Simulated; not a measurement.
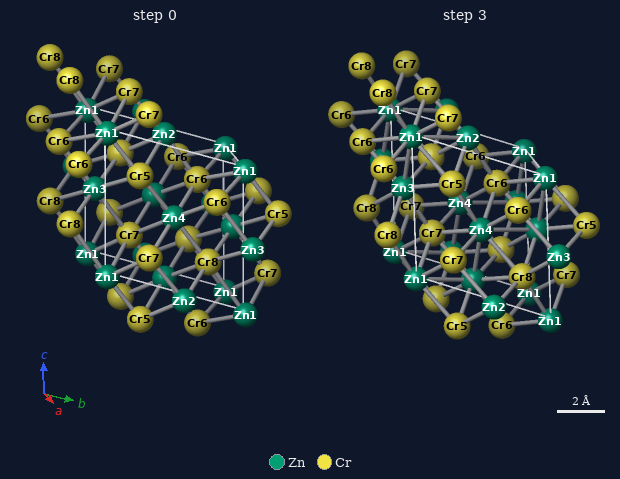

The structure of solid ZnCr (built on the rock salt_225 type) (coarse preliminary run) before (left) and after (right) a relaxation, at one scale.

Style: ball-and-stick. Shown: the cell of the calculation, slightly off an axis.

Theory: DFT PBE, scalar-relativistic, plane waves, PAW. (plane-wave cutoff 420 eV; k-point mesh 6 × 4 × 4; occupations gaussian; smearing width 0.1 eV; collinear spin; cell and atoms relaxed; force threshold 0.015 eV/Å; at most 120 steps)

Q: What changed between the two?

A: The run was cut off at its time limit before the relaxation converged, so the last structure is only a point on the way. Cr8 moves most relative to the cell: 0.48 Å roughly along [2 1 −1]. Largest moves by element: Cr 0.48 Å, Zn 0.46 Å. The volume changes by −9.3 %, with a 3.799 → 3.719 Å (−2.1 %), b 6.356 → 6.186 Å (−2.7 %), c 6.386 → 6.249 Å (−2.2 %), α 108.3° → 111.0°, β 90.4° → 97.1°, γ 87.5° → 83.1°. Among the contacts that change: Zn2–Zn4 3.764 → 2.723 Å, Zn1–Zn3 3.452 → 2.775 Å, Zn1–Zn2 3.582 → 2.949 Å, Zn3–Zn4 3.559 → 2.949 Å. Among the angles between lasting bonds that change: Cr7–Zn4–Cr8 88.5° → 118.0°, Zn2–Cr8–Zn4 90.6° → 62.1°, Zn2–Cr7–Zn4 89.6° → 62.3°. The space group stays P1 (No. 1). The energy falls by 1.537 eV per cell of the calculation in 3 geometry steps. The largest force component goes from 1.2 to 0.67 eV/Å. The pressure goes from −1.06 to 0.35 GPa. Cost: 13 min on 1 thread of Intel(R) Xeon(R) Platinum 8488C (Sapphire Rapids), on a shared host, peak memory 0.99 GiB.
